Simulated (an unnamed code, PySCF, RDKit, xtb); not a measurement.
# C5H6OS2: ranking a sample of isomers, part 2 of 2

A sample of isomers of C5H6OS2 is drawn. Aim: find which of them has the lowest free energy at 298.15 K, then its properties. The sample is small against all isomers, and the most stable one of this formula need not be in it.

xtb, the unnamed code and PySCF; isolated molecules. The steps go on from the part before.

## 11. c753b at CCSD(T)/def2-SVP

Contents of input.yaml:

```yaml
crystal:
  periodic: [false, false, false]
  atoms:
    - symbol: C
      position_ang: [-1.782464, -1.705091, -1.430485]
    - symbol: C
      position_ang: [-0.359295, -1.218572, -1.166692]
    - symbol: C
      position_ang: [-0.169466, -0.600368, 0.179686]
    - symbol: C
      position_ang: [-1.048656, -0.398006, 1.195209]
    - symbol: C
      position_ang: [1.287897, 0.410861, 1.680174]
    - symbol: O
      position_ang: [1.107802, -0.159739, 0.441148]
    - symbol: S
      position_ang: [-0.262059, 0.379354, 2.552280]
    - symbol: S
      position_ang: [2.712082, 1.005172, 2.215668]
    - symbol: H
      position_ang: [-2.089303, -2.477253, -0.696330]
    - symbol: H
      position_ang: [-1.860225, -2.152113, -2.439912]
    - symbol: H
      position_ang: [-2.512361, -0.872305, -1.374756]
    - symbol: H
      position_ang: [0.367566, -2.055062, -1.264940]
    - symbol: H
      position_ang: [-0.049561, -0.473498, -1.932679]
    - symbol: H
      position_ang: [-2.110308, -0.666758, 1.208669]
basis:
  gaussian:
    orbitals: def2-SVP
correlation:
  method: ccsd_t
  frozen_orbitals: {H: 0, C: 1, S: 5, O: 1}
```

Run with:

```sh
$ dft run input.yaml --threads 4 --pin off --max-ram 7830MiB --events-out events.jsonl --progress --plain --runs-dir runs
```

Log, shortened:

```text
Warning: RAYON_NUM_THREADS=4 ignored (pool sized by the plan → 4); use --threads N
Functional definition: HF
  name "HF"
[...]
1497 factors; integrals over basis functions are off by at most 1.0e-3 eV
[...]
mean field -28905.68918825 eV, -1062.2644846882 hartree, gradient 4.3e-6 eV, S^2 0.000000; 0 other end points of the search recorded, 0 dependent functions left out
16 core orbitals not correlated: weight in the atoms' cores, before any rotation towards them, 1.000 or more for the frozen orbitals, at most 0.000 for the correlated occupied ones
reference -28905.68918825 eV, -1062.2644846882 hartree; 22, 22 occupied and 112, 112 virtual orbitals, 1497 factors
second order -30.34634907 eV of doubles, -0.00000000 eV of singles
cycle   1  -30.75525507 eV  change   -4.1e-1 eV  update   1.6e-1
[...]
cycle  10  -31.89545978 eV  change    9.5e-6 eV  update   2.3e-5
perturbative correction -1.31482110 eV, -0.0483187841 hartree
Total energy: -28938.89946912 eV, -1063.4849399996 hartree
```

Wall time 43 s (4 threads of Arm Neoverse V1, shared host); peak memory 1.3 GiB.

For c573a, c088a, c564a, c559b the log finds that unrestricted Hartree-Fock orbitals lie lower, a sign to watch the closed-shell reference there.

## 12. Free energies and the winner

Energies in kcal/mol from c088a; G adds the thermal terms to the CCSD(T)/def2-SVP + MP2/def2-TZVPP - MP2/def2-SVP energy. The columns left of the relaxed level are at the tight-binding geometries.

```
label          SMILES     spin  GFN2-xTB  HF/STO-3G  r2SCAN-D4/def2-SVP  PBE-D3(BJ)/def2-SVP  HF/def2-SVP  MP2/def2-SVP  CCSD(T)/def2-SVP + MP2/def2-TZVPP - MP2/def2-SVP    G  share at equilibrium     T1
c088a      OCc1sccc1S  singlet       0.0        0.0                 0.0                  0.0          0.0           0.0                                               0.0  0.0                65.0 %  0.012
c573a  O=C1CCSC(=S)C1  singlet      -4.5       -7.9               -10.3                 -9.4         -8.8          -5.0                                              -2.5  0.4                34.8 %  0.016
c559b    CSc1csc(O)c1  singlet      -2.4      -11.4                -0.2                  1.0          2.7           4.9                                               2.8  3.9                 0.1 %  0.012
c564a    CSc1ccc(O)s1  singlet      -1.1       -7.2                 1.4                  0.6          3.2           4.9                                               3.4  4.0                 0.1 %  0.013
c753b   CCc1csc(=S)o1  singlet     -13.9      -17.2                -6.5                 -5.8         -0.8           1.4                                               1.7  4.4               < 0.1 %  0.016
```

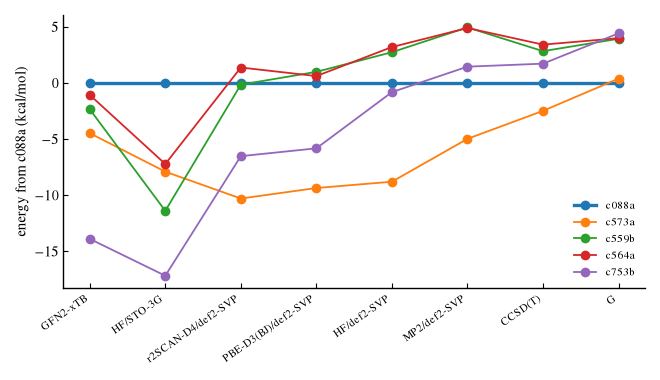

The finalists at each level, measured from c088a.

Lowest found: c088a, `OCc1sccc1S`, a singlet. Bond lengths: C1–C2 1.511 Å, C3–C4 1.380 Å, C2–C5 1.391 Å, C4–C5 1.432 Å, C1–O6 1.409 Å, C2–S7 1.735 Å, C3–S7 1.733 Å, C5–S8 1.790 Å, O6–H9 0.983 Å, C1–H10 1.110 Å, C1–H11 1.122 Å, C3–H12 1.097 Å, C4–H13 1.098 Å, S8–H14 1.367 Å. Some angles: C1–C2–C5 127.3°, C1–C2–S7 122.6°, C5–C2–S7 110.0°, C2–C1–O6 113.4°, C3–C4–C5 112.1°, C4–C3–S7 111.5°, C2–C5–C4 113.7°, C2–C5–S8 122.7°, C4–C5–S8 123.5°, C2–S7–C3 92.7°.

```xyz
14

C     1.6179   -0.5098   -1.4966
C     0.5932    0.3461   -0.7886
C    -1.3795    1.7611   -0.1502
C    -0.5100    1.5722    0.9045
C     0.6108    0.7585    0.5403
O     2.9217    0.0211   -1.4443
S    -0.8255    0.9550   -1.5808
S     1.9656    0.3892    1.6507
H     3.1116    0.1624   -0.4899
H     1.3435   -0.6150   -2.5666
H     1.5637   -1.5423   -1.0609
H    -2.3183    2.3279   -0.1671
H    -0.6547    1.9901    1.9096
H     1.6984   -0.9414    1.8123
```

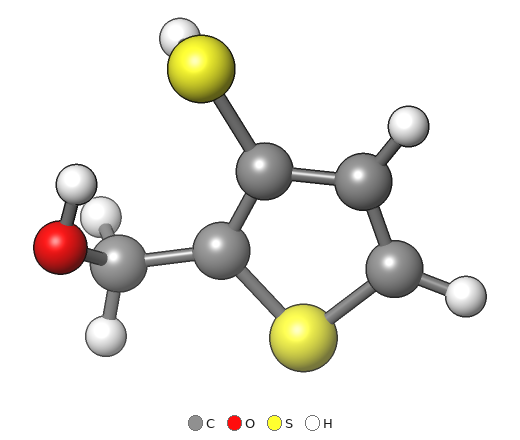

The lowest structure found, seen from a chosen angle (carbon grey, oxygen red, sulfur yellow, hydrogen white).

## 13. Density, orbitals and dipole (PBE0/def2-SVPD)

Contents of input.yaml:

```yaml
crystal:
  periodic: [false, false, false]
  atoms:
    - {symbol: C, position_ang: [1.617866, -0.509778, -1.496647]}
    - {symbol: C, position_ang: [0.593156, 0.346138, -0.788573]}
    - {symbol: C, position_ang: [-1.379498, 1.761131, -0.150228]}
    - {symbol: C, position_ang: [-0.510038, 1.572162, 0.904482]}
    - {symbol: C, position_ang: [0.610843, 0.758501, 0.540274]}
    - {symbol: O, position_ang: [2.921738, 0.021069, -1.444298]}
    - {symbol: S, position_ang: [-0.825504, 0.954995, -1.580839]}
    - {symbol: S, position_ang: [1.965612, 0.389233, 1.650700]}
    - {symbol: H, position_ang: [3.111575, 0.162442, -0.489878]}
    - {symbol: H, position_ang: [1.343493, -0.615006, -2.566568]}
    - {symbol: H, position_ang: [1.563724, -1.542337, -1.060940]}
    - {symbol: H, position_ang: [-2.318261, 2.327861, -0.167102]}
    - {symbol: H, position_ang: [-0.654703, 1.990084, 1.909592]}
    - {symbol: H, position_ang: [1.698361, -0.941431, 1.812284]}
basis:
  gaussian: {orbitals: def2-SVPD}
hamiltonian: {xc: {name: PBE0}}
output: {forces: true, orbitals: {seedname: orbitals}}
```

Run with:

```sh
$ dft run input.yaml --threads 4 --pin off --max-ram 7830MiB --events-out events.jsonl --progress --plain --runs-dir runs
```

Log, shortened:

```text
Warning: RAYON_NUM_THREADS=4 ignored (pool sized by the plan → 4); use --threads N
Functional definition: PBE0
  name "PBE0"
[...]
1964 factors; their error is unknown
[...]
mean field -28972.69008916 eV, -1064.7267223818 hartree, gradient 5.9e-5 eV, S^2 0.000000; 0 other end points of the search recorded, 0 dependent functions left out
[...]
reference -28972.69014180 eV, -1064.7267243163 hartree; 38, 38 occupied and 187, 187 virtual orbitals, 1964 factors
[...]
Atom 9 at     1.343493    -0.615006    -2.566568 Å, force     0.128341     0.064749     0.334148 eV/Å
Atom 10 at     1.563724    -1.542337    -1.060940 Å, force     0.152497     0.398340    -0.154906 eV/Å
Atom 11 at    -2.318261     2.327861    -0.167102 Å, force     0.276434    -0.171728     0.014364 eV/Å
Atom 12 at    -0.654703     1.990084     1.909592 Å, force     0.028296    -0.113426    -0.288717 eV/Å
Atom 13 at     1.698361    -0.941431     1.812284 Å, force     0.063854     0.317372    -0.005316 eV/Å
Dipole moment:    -0.435913    -0.133522     0.237945 e Å
```

It took 8.4 s on 4 threads of Arm Neoverse V1, shared host; peak memory 0.89 GiB.

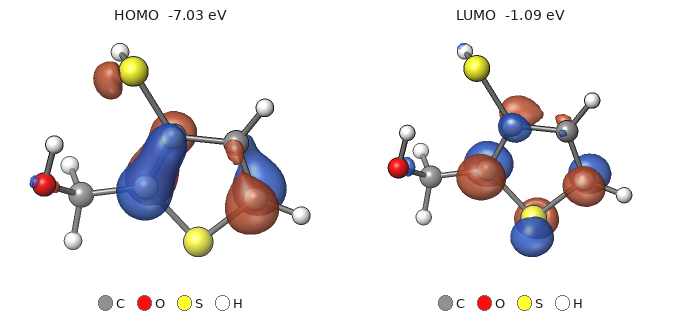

Frontier orbitals of this run, surfaces at ±0.2 Å^-3/2.

## 14. Electronic excitations (TD-PBE0/def2-SVPD)

An in-house driver calls PySCF's response routines at TD-PBE0/def2-SVPD; it has no typed input.

Log:

```text
coarse grid: 13488 points
cycle   1  E = -1064.5368225044  dE =  1.191e+00  |g| = 5.908e-01  |ddm| = 7.030e+00
cycle   2  E = -1064.4389328375  dE =  9.789e-02  |g| = 9.246e-01  |ddm| = 2.138e+00
cycle   3  E = -1064.6094020463  dE = -1.705e-01  |g| = 6.968e-02  |ddm| = 1.288e+00
cycle   4  E = -1064.6101392759  dE = -7.372e-04  |g| = 4.167e-02  |ddm| = 2.368e-01
cycle   5  E = -1064.6105350542  dE = -3.958e-04  |g| = 1.594e-02  |ddm| = 1.143e-01
cycle   6  E = -1064.6105969995  dE = -6.195e-05  |g| = 4.218e-03  |ddm| = 4.139e-02
cycle   7  E = -1064.6106017541  dE = -4.755e-06  |g| = 1.197e-03  |ddm| = 1.177e-02
final grid: 122976 points
cycle   8  E = -1064.7267541670  dE = -2.074e-05  |g| = 1.176e-02  |ddm| = 1.579e-01
cycle   9  E = -1064.7267066505  dE =  4.752e-05  |g| = 1.787e-02  |ddm| = 5.008e-02
cycle  10  E = -1064.7267877944  dE = -8.114e-05  |g| = 1.977e-03  |ddm| = 3.479e-02
cycle  11  E = -1064.7267888909  dE = -1.096e-06  |g| = 4.414e-04  |ddm| = 5.894e-03
cycle  12  E = -1064.7267889372  dE = -4.630e-08  |g| = 1.236e-04  |ddm| = 1.067e-03
cycle  13  E = -1064.7267889408  dE = -3.549e-09  |g| = 3.669e-05  |ddm| = 2.872e-04
cycle  14  E = -1064.7267889411  dE = -3.190e-10  |g| = 1.238e-05  |ddm| = 1.129e-04
converged SCF energy = -1064.7267889411

Static polarisability (au): isotropic 102.468, principal 70.869 110.481 126.053

Singlet excitations
state   eV       nm        f      main configurations
  1   5.1281    241.8   0.03662   H->L 0.64, H-1->L 0.21, H-2->L 0.09
  2   5.3978    229.7   0.07097   H-1->L 0.64, H->L 0.25
  3   5.6642    218.9   0.02038   H->L+2 0.40, H-2->L 0.31, H->L+1 0.09
  4   5.7097    217.1   0.00342   H->L+2 0.49, H->L+1 0.25, H-2->L 0.16
  5   5.8259    212.8   0.00999   H-3->L 0.60, H->L+1 0.20, H-2->L 0.13
  6   5.8826    210.8   0.03613   H-3->L 0.36, H->L+1 0.25, H-2->L 0.17
  7   6.0761    204.1   0.00401   H-1->L+2 0.75
  8   6.2162    199.5   0.01542   H-1->L+1 0.60, H->L+1 0.12, H-2->L+1 0.08

Triplet excitations (Tamm-Dancoff, eV): 3.4644 4.3735 5.1267
```

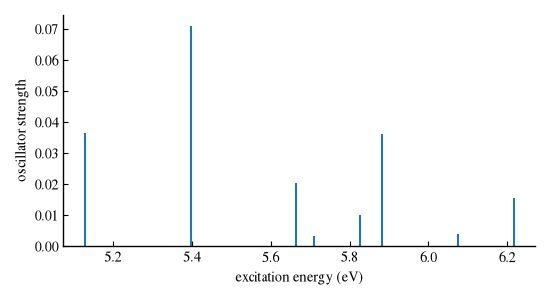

Vertical excitations as sticks.

The roots found:

```
excited state  energy (eV)  strength
            1        5.128    0.0366
            2        5.398    0.0710
            3        5.664    0.0204
            4        5.710    0.0034
            5        5.826    0.0100
            6        5.883    0.0361
            7        6.076    0.0040
            8        6.216    0.0154
```

## 15. NMR shieldings (GIAO PBE0/pcSseg-1)

An in-house driver calls PySCF's response routines at GIAO PBE0/pcSseg-1; it has no typed input.

Log:

```text
coarse grid: 13488 points
cycle   1  E = -1064.9314173505  dE =  1.263e+00  |g| = 6.288e-01  |ddm| = 3.850e+00
cycle   2  E = -1064.8516210699  dE =  7.980e-02  |g| = 9.147e-01  |ddm| = 1.544e+00
cycle   3  E = -1065.0078623495  dE = -1.562e-01  |g| = 7.642e-02  |ddm| = 1.040e+00
cycle   4  E = -1065.0086418051  dE = -7.795e-04  |g| = 5.049e-02  |ddm| = 1.269e-01
cycle   5  E = -1065.0092444103  dE = -6.026e-04  |g| = 1.599e-02  |ddm| = 6.141e-02
cycle   6  E = -1065.0093063261  dE = -6.192e-05  |g| = 3.931e-03  |ddm| = 1.963e-02
cycle   7  E = -1065.0093098167  dE = -3.491e-06  |g| = 1.559e-03  |ddm| = 5.275e-03
final grid: 122976 points
cycle   8  E = -1065.0723462229  dE = -1.811e-05  |g| = 1.202e-02  |ddm| = 3.505e-02
cycle   9  E = -1065.0723055463  dE =  4.068e-05  |g| = 1.767e-02  |ddm| = 2.839e-02
cycle  10  E = -1065.0723785499  dE = -7.300e-05  |g| = 1.641e-03  |ddm| = 1.937e-02
cycle  11  E = -1065.0723792616  dE = -7.116e-07  |g| = 4.081e-04  |ddm| = 2.398e-03
cycle  12  E = -1065.0723792994  dE = -3.785e-08  |g| = 1.236e-04  |ddm| = 4.626e-04
cycle  13  E = -1065.0723793028  dE = -3.364e-09  |g| = 2.866e-05  |ddm| = 1.364e-04
cycle  14  E = -1065.0723793030  dE = -1.883e-10  |g| = 9.635e-06  |ddm| = 4.398e-05
converged SCF energy = -1065.0723793030

GIAO shielding tensors (ppm)
atom      isotropic    diamagn.    paramagn.     s11        s22        s33       span
  0 C      121.022     240.697    -119.675     95.133    111.873    156.060     60.927
  1 C       23.605     266.492    -242.887    -58.547      3.480    125.881    184.427
  2 C       50.980     261.869    -210.890    -39.869     50.521    142.287    182.156
  3 C       42.764     250.975    -208.211    -38.765     38.863    128.192    166.957
  4 C       57.848     260.259    -202.411    -22.413     68.395    127.562    149.975
  5 O      296.276     386.414     -90.138    266.522    288.436    333.869     67.346
  6 S      236.912    1057.739    -820.827    110.591    243.897    356.248    245.656
  7 S      601.190    1055.472    -454.282    440.561    546.349    816.660    376.099
  8 H       26.939      30.028      -3.089     13.548     26.692     40.577     27.029
  9 H       26.603      27.714      -1.111     20.918     27.919     30.972     10.054
 10 H       26.070      28.870      -2.800     22.930     25.299     29.981      7.050
 11 H       24.029      30.200      -6.171     21.063     24.176     26.847      5.784
 12 H       23.907      30.515      -6.607     20.315     25.189     26.218      5.903
 13 H       27.678      28.610      -0.933     20.708     25.142     37.182     16.474
```

Isotropic shieldings, averaged over atoms that the bond graph makes equivalent (absolute, not shifts):

```
   atoms  shielding (ppm)
      C1            121.0
      C2             23.6
      C3             51.0
      C4             42.8
      C5             57.8
      O6            296.3
      S7            236.9
      S8            601.2
      H9            26.94
H10, H11            26.34
     H12            24.03
     H13            23.91
     H14            27.68
```

## 16. The cation at the same geometry (PBE0/def2-SVPD)

Changes to input.yaml since step 13:

```diff
@@ -19,3 +19,4 @@
   gaussian: {orbitals: def2-SVPD}
+total_charge: 1
+magnetization: {spin_polarized: true, initial_magnetization: 1}
 hamiltonian: {xc: {name: PBE0}}
-output: {forces: true, orbitals: {seedname: orbitals}}
```

Run with:

```sh
$ dft run input.yaml --threads 4 --pin off --max-ram 7830MiB --events-out events.jsonl --progress --plain --runs-dir runs
```

Log, shortened:

```text
Warning: RAYON_NUM_THREADS=4 ignored (pool sized by the plan → 4); use --threads N
[... 2 set-up lines as earlier in the session ...]
[...]
1964 factors; their error is unknown
[...]
mean field -28963.93690095 eV, -1064.4050486483 hartree, gradient 1.6e-5 eV, S^2 0.767765; 6 other end points of the search recorded, 0 dependent functions left out
reference -28963.93695970 eV, -1064.4050508072 hartree; 38, 37 occupied and 187, 188 virtual orbitals, 1964 factors
Total energy: -28963.93695970 eV, -1064.4050508072 hartree
```

Wall time 23 s (4 threads of Arm Neoverse V1, shared host); peak memory 1.1 GiB.

Difference from the parent: 8.75 eV.

## 17. The anion at the same geometry (PBE0/def2-SVPD)

Changes to input.yaml since step 16:

```diff
@@ -18,5 +18,11 @@
 basis:
-  gaussian: {orbitals: def2-SVPD}
-total_charge: 1
-magnetization: {spin_polarized: true, initial_magnetization: 1}
-hamiltonian: {xc: {name: PBE0}}
+  gaussian:
+    orbitals: def2-SVPD
+total_charge: -1
+magnetization:
+  spin_polarized: true
+  initial_magnetization: 1
+hamiltonian:
+  xc: {name: PBE0}
+scf:
+  lower_state_search: "off"
```

Run with:

```sh
$ dft run input.yaml --threads 4 --pin off --max-ram 7830MiB --events-out events.jsonl --progress --plain --runs-dir runs
```

Log, shortened:

```text
Warning: RAYON_NUM_THREADS=4 ignored (pool sized by the plan → 4); use --threads N
[... 2 set-up lines as earlier in the session ...]
[...]
1964 factors; their error is unknown
[...]
mean field -28972.15186590 eV, -1064.7069430421 hartree, gradient 4.0e-6 eV, S^2 0.762038; 0 other end points of the search recorded, 0 dependent functions left out
reference -28972.15191472 eV, -1064.7069448361 hartree; 39, 38 occupied and 186, 187 virtual orbitals, 1964 factors
Total energy: -28972.15191472 eV, -1064.7069448361 hartree
Checks for a lower state left out: stability, starts, cluster_reference, orbital_swaps, neighbouring_geometries, increment
```

Run time: 10 s. Hardware: 4 threads of Arm Neoverse V1, shared host; peak memory 0.98 GiB.

Parent less the species with the added electron: -0.54 eV. The extra electron isn't bound at this geometry, so the number measures the basis, not the molecule.

## 18. The triplet at the same geometry (PBE0/def2-SVPD)

Changes to input.yaml since step 17:

```diff
@@ -18,11 +18,5 @@
 basis:
-  gaussian:
-    orbitals: def2-SVPD
-total_charge: -1
-magnetization:
-  spin_polarized: true
-  initial_magnetization: 1
-hamiltonian:
-  xc: {name: PBE0}
-scf:
-  lower_state_search: "off"
+  gaussian: {orbitals: def2-SVPD}
+total_charge: 0
+magnetization: {spin_polarized: true, initial_magnetization: 2}
+hamiltonian: {xc: {name: PBE0}}
```

Run with:

```sh
$ dft run input.yaml --threads 4 --pin off --max-ram 7830MiB --events-out events.jsonl --progress --plain --runs-dir runs
```

Log, shortened:

```text
Warning: RAYON_NUM_THREADS=4 ignored (pool sized by the plan → 4); use --threads N
[... 2 set-up lines as earlier in the session ...]
[...]
1964 factors; their error is unknown
[...]
mean field -28969.22324824 eV, -1064.5993183282 hartree, gradient 1.6e-5 eV, S^2 2.022543; 2 other end points of the search recorded, 0 dependent functions left out
reference -28969.22330033 eV, -1064.5993202424 hartree; 39, 37 occupied and 186, 188 virtual orbitals, 1964 factors
Total energy: -28969.22330033 eV, -1064.5993202424 hartree
```

It took 22 s on 4 threads of Arm Neoverse V1, shared host; peak memory 1.2 GiB.

It lies 3.47 eV above the singlet.

## 19. Summary of results

This closing draws on all 2 parts.

| quantity | value |
| --- | --- |
| lowest structure found | OCc1sccc1S, singlet |
| next finalist | O=C1CCSC(=S)C1, singlet, 0.4 kcal/mol higher in G |
| share at equilibrium, among the finalists | 65.0 % |
| funnel | 27 starts, 27 minima at GFN2-xTB, 18 screening runs, 6 relaxed, 5 ranked |
| dipole moment (PBE0/def2-SVPD) | 2.47 D |
| HOMO energy (PBE0/def2-SVPD) | -7.03 eV |
| LUMO energy (PBE0/def2-SVPD) | -1.09 eV |
| HOMO–LUMO gap (PBE0/def2-SVPD) | 5.94 eV |
| lowest excitation (TD-PBE0/def2-SVPD) | 5.13 eV (f = 0.037) |
| strongest of the states computed, same level | 5.40 eV (f = 0.071) |
| lowest triplet excitation, same level, Tamm-Dancoff | 3.46 eV |
| vertical ionisation energy | 8.75 eV |
| vertical electron affinity | -0.54 eV (unbound: the value depends on the basis) |
| vertical triplet less singlet | +3.47 eV |

What this shows: The search ends on `OCc1sccc1S`. Its margin of 0.4 kcal/mol is inside the likely error of CCSD(T)/def2-SVP + MP2/def2-TZVPP - MP2/def2-SVP with harmonic terms (about 1.5 kcal/mol), so the order of the first two is not settled. The thermal terms turn the order: in electronic energy alone `O=C1CCSC(=S)C1` is lowest. They come from GFN2-xTB, so the order rests on a rough term. With modes this soft, harmonic terms can't settle so small a difference. GFN2-xTB and HF/STO-3G favour the singlet CCc1csc(=S)o1 (c753a, not a finalist); r2SCAN-D4/def2-SVP, PBE-D3(BJ)/def2-SVP, HF/def2-SVP and MP2/def2-SVP favour the singlet O=C1CCSC(=S)C1. Lowest found is not proven lowest: the search is finite, and each finalist counts with one conformer. Only 13 drawn patterns were tried, so whole families of isomers are missing, and the result ranks this sample alone. The lowest isomer need not be the one that is made and kept in a bottle, which depends on barriers.
